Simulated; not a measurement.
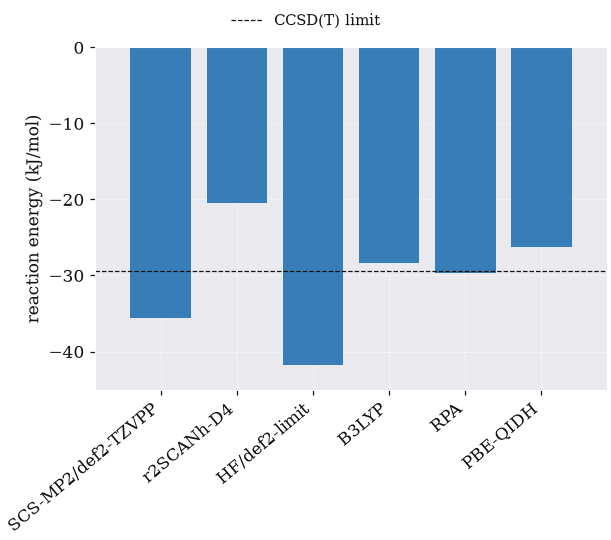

Electronic reaction energy of BPH₄S (PBS) + C₃H₁₀OSi (CC(C)O[SiH3]) → C₃H₉BS (CC(C)BS) + SiPH₅O ([SiH3]OP) (SMILES in brackets) at several levels (functionals in def2-TZVPP unless a basis is named), isolated molecules at PBE0-D4 triple-zeta geometries, minima by their frequencies, no zero-point or thermal terms. The line is frozen-core CCSD(T) at the basis limit (MP2 extrapolated from triple and quadruple zeta, plus CCSD(T) less MP2 in a smaller set). RPA and PBE-QIDH hold a correlation term that converges slowly with the basis, so part of the distance to the limit is basis error. No dispersion term is added to B3LYP and PBE-QIDH. The distance of SCS-MP2/def2-TZVPP to the limit includes basis error.

### What range do the values span, the line included?

From −41.7 kJ/mol (HF/def2-limit) to −20.4 kJ/mol (r2SCANh-D4).

### Give the values.

```tsv
level	kJ/mol	less CCSD(T) limit
SCS-MP2/def2-TZVPP	−35.6	−6.3
r2SCANh-D4	−20.4	9.0
HF/def2-limit	−41.7	−12.4
B3LYP	−28.3	1.1
RPA	−29.7	−0.3
PBE-QIDH	−26.2	3.1
CCSD(T) limit	−29.4	0.0
```

Note: one conformer of each flexible molecule.
